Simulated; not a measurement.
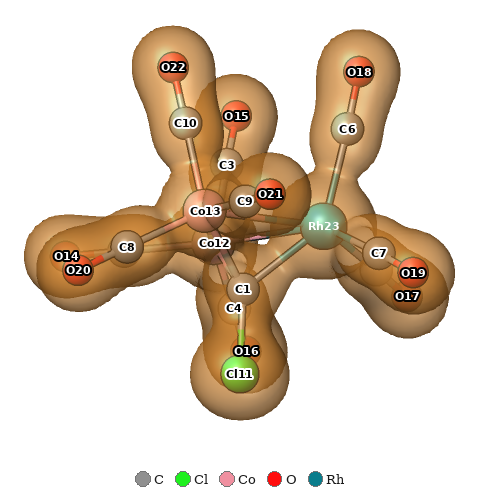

The picture shows: C10ClCo2O9Rh. Isosurface of the electron density at 0.6 e/Å³ (orange), seen from one side.

Geometry: PBE-D3(BJ)/def2-SVP; core potentials replace the inner electrons of Rh.

These are results of isolated molecule in a Gaussian basis; Kohn-Sham density functional theory, functional PBE0, not measurements.

```csv
atom,x (Å),y (Å),z (Å)
C,0.1202,-0.0310,-1.2978
C,2.4251,-1.3697,-0.1107
C,0.3864,-1.7338,1.7557
C,0.2433,-2.7589,-0.8863
C,-2.5279,-1.3933,-0.5056
C,-1.9527,0.4158,1.8503
C,-2.5276,1.4319,-0.9978
C,2.4209,1.5083,-0.8695
C,0.1120,2.7262,-0.3031
C,1.2442,1.2280,1.7406
Cl,0.1973,-0.0703,-3.0192
Co,0.6682,-1.2919,0.0225
Co,0.8863,1.1667,-0.0353
O,3.5767,-1.4603,-0.1929
O,0.1843,-2.0594,2.8476
O,0.0056,-3.7163,-1.4901
O,-3.1467,-2.3295,-0.7821
O,-2.1842,0.6311,2.9591
O,-3.1835,2.1594,-1.6089
O,3.3972,1.7809,-1.4257
O,-0.3515,3.7762,-0.4655
O,1.4807,1.2650,2.8724
Rh,-1.4745,0.1248,-0.0578
```

Which contacts does the surface bridge?

Answer. At this value the surface is in one piece. It bridges the sampled C–O (1.15 Å), C–Cl (1.72 Å), C–Co (1.76 Å) and C–Rh (1.90 Å) contacts, where the density stays above the isovalue. On the grid the lowest density along these lines, outside the cores, is 3.2 e/Å³ (C–O, 1.15 Å), 1.4 e/Å³ (C–Cl, 1.72 Å), 1 e/Å³ (C–Co, 1.76 Å) and 1 e/Å³ (C–Rh, 1.90 Å).

The run behind this (23 atoms in its input) needed 25 s of wall time on 8 threads of Intel Xeon Platinum 8375C (Ice Lake). The command was `dft run input.yaml --threads 8 --pin off --max-ram 27840MiB --events-out events.jsonl --progress --plain --runs-dir runs`. The host was shared, and the program was a development build.
